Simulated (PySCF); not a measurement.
# NMR shielding calculation, with input and output: C3H7BrOSi

System: C3H7BrOSi.
Method: GIAO PBE0/pcSseg-1 NMR shielding, non-relativistic, IEF-PCM acetonitrile (PySCF 2.14.0).

The geometry comes from this level: PBE0-D3(BJ)/def2-SVP. It belongs to a series of runs on one base structure; here: solvent acetonitrile. Figures and captions count atoms from 1; the log counts them from 0 in places.

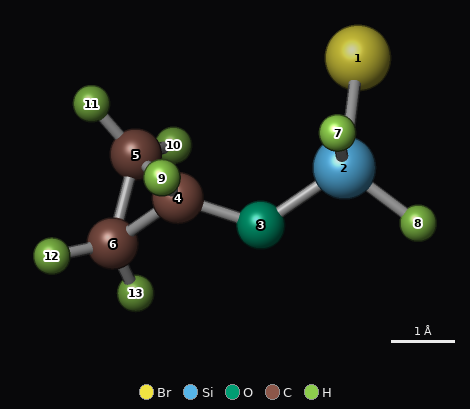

The input geometry (ball-and-stick view, seen at a tilt; atoms are numbered from 1 in the order of the input). Bond lengths as drawn: Br–Si 2.23 Å, C–C 1.49 to 1.51 Å, C–H 1.09 to 1.10 Å, C–O 1.39 Å, H–Si 1.48 to 1.49 Å and O–Si 1.65 Å.

## Input
```
{"job": {"kind": "nmr", "xc": "PBE0", "basis": "pcSseg-1", "solvent": "acetonitrile", "pop": true}, "charge": 0, "multiplicity": 1}
Br     1.827537     2.509992    -0.546130
Si     2.166097     0.321589    -0.284791
O      0.767462    -0.542098    -0.471104
C     -0.317053    -0.483625     0.402948
C     -1.396825     0.522109     0.156136
C     -1.633176    -0.939359    -0.121807
H      2.722903     0.138239     1.084429
H      3.085091    -0.139738    -1.350442
H     -0.064411    -0.724818     1.443622
H     -1.261378     1.180313    -0.705323
H     -1.881763     0.988486     1.017691
H     -2.290568    -1.511899     0.537354
H     -1.645322    -1.250255    -1.169478
```

The first line tells a small driver script what to run in PySCF; the rest is the geometry in Å.

Run on 1 CPU thread, shared host.

Launched with:
```bash
OMP_NUM_THREADS=1 python <driver script> task.json out
```

## Output
```
coarse grid: 51768 points
cycle   1  E = -3056.4143102349  dE = -4.581e-01  |g| = 9.247e-01  |ddm| = 3.298e+00
cycle   2  E = -3056.3132029928  dE =  1.011e-01  |g| = 1.038e+00  |ddm| = 1.219e+00
cycle   3  E = -3056.4883828564  dE = -1.752e-01  |g| = 2.735e-01  |ddm| = 9.554e-01
cycle   4  E = -3056.5004938317  dE = -1.211e-02  |g| = 5.248e-02  |ddm| = 1.985e-01
cycle   5  E = -3056.5010241053  dE = -5.303e-04  |g| = 1.554e-02  |ddm| = 5.045e-02
cycle   6  E = -3056.5010782503  dE = -5.414e-05  |g| = 2.258e-03  |ddm| = 1.200e-02
cycle   7  E = -3056.5010789389  dE = -6.887e-07  |g| = 5.234e-04  |ddm| = 2.238e-03
final grid: 107440 points
cycle   8  E = -3056.5010615473  dE = -5.715e-08  |g| = 4.966e-04  |ddm| = 1.755e-03
cycle   9  E = -3056.5010615479  dE = -5.675e-10  |g| = 5.150e-04  |ddm| = 8.561e-04
cycle  10  E = -3056.5010615925  dE = -4.462e-08  |g| = 8.113e-05  |ddm| = 3.927e-04
cycle  11  E = -3056.5010615937  dE = -1.136e-09  |g| = 9.784e-06  |ddm| = 6.028e-05
cycle  12  E = -3056.5010615937  dE = -1.273e-11  |g| = 4.192e-06  |ddm| = 1.262e-05
```

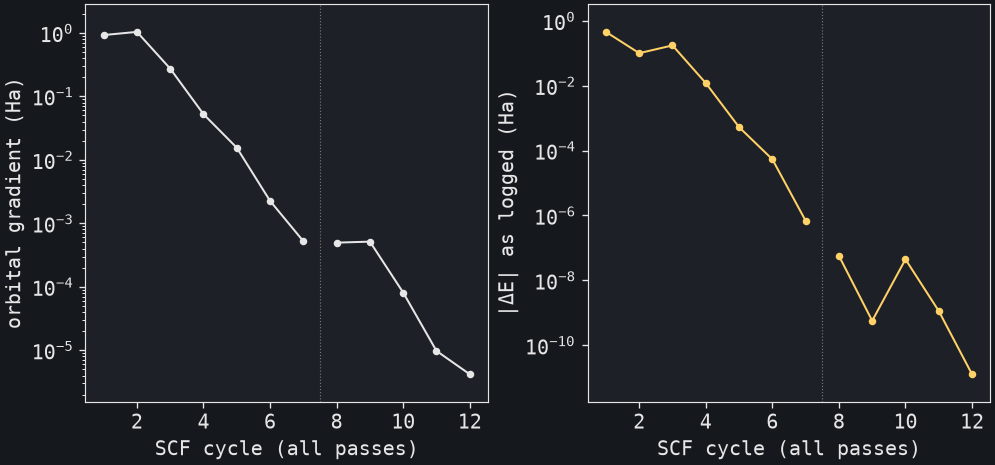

Convergence of the self-consistent field: orbital gradient and size of the energy change against the SCF cycle. The dotted line marks the change from a coarse to the final integration grid. The first 7 cycles use a coarse grid, the final grid takes over at cycle 8, and the field converges after 12 cycles in all.

```
converged SCF energy = -3056.5010615937

GIAO shielding tensors (ppm)
atom      isotropic    diamagn.    paramagn.     s11        s22        s33       span
  0 Br    2600.379    3126.640    -526.260   2247.139   2697.147   2856.852    609.713
  1 Si     356.374     877.574    -521.200    316.649    348.513    403.960     87.311
  2 O      259.872     396.735    -136.863    216.953    261.263    301.400     84.446
  3 C      134.401     244.777    -110.376     89.660    106.196    207.347    117.687
  4 C      175.591     252.552     -76.961    143.153    171.193    212.427     69.274
  5 C      177.699     254.654     -76.955    145.791    172.443    214.864     69.073
  6 H       25.471      27.510      -2.039     20.851     24.218     31.344     10.494
  7 H       25.790      27.028      -1.239     20.914     24.271     32.185     11.271
  8 H       27.628      30.197      -2.569     21.720     26.645     34.519     12.800
  9 H       30.388      31.246      -0.859     25.643     28.256     37.263     11.620
 10 H       30.579      30.342       0.236     25.132     26.375     40.230     15.098
 11 H       30.506      29.588       0.917     24.660     26.035     40.823     16.162
 12 H       30.586      30.470       0.116     24.950     28.352     38.455     13.505
```

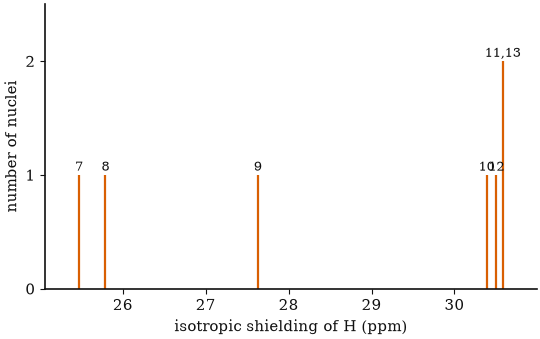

Isotropic shieldings of the hydrogen nuclei in this fixed geometry, labelled by atom number; shielding grows to the right, so chemical shift grows to the left. The least shielded is H7 (25.5 ppm), the most shielded H13 (30.6 ppm).

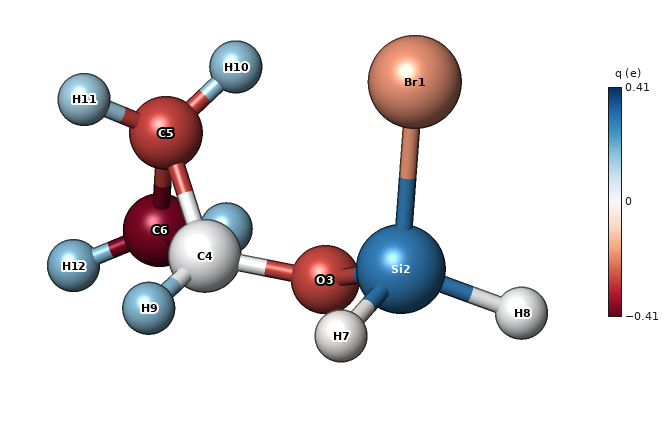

ESP-fitted charges, as the colour of each atom (ball-and-stick view, seen at a tilt; atoms are numbered from 1 in the order of the input). By element: Br −0.18, Si +0.29, O −0.27, C −0.39 to +0.01 and H −0.01 to +0.18 e.

## Summary

| quantity | value |
| --- | --- |
| outcome | converged |
| total energy | −3056.501062 hartree |
| HOMO | −7.73 eV |
| LUMO | 0.44 eV |
| dipole moment | 1.94 D |
| isotropic shielding, Br | 2600.4 ppm |
| isotropic shielding, Si | 356.4 ppm |
| isotropic shielding, O | 259.9 ppm |
| isotropic shielding, C | 134.4 to 177.7 ppm |
| isotropic shielding, H | 25.5 to 30.6 ppm |
| wall time | 58 s |
| peak memory | 0.88 GiB |

Spin–orbit coupling is left out, which matters for the heavy atoms.

Hardware: one thread of Intel Xeon at 2.5 GHz. The machine was shared with other jobs.
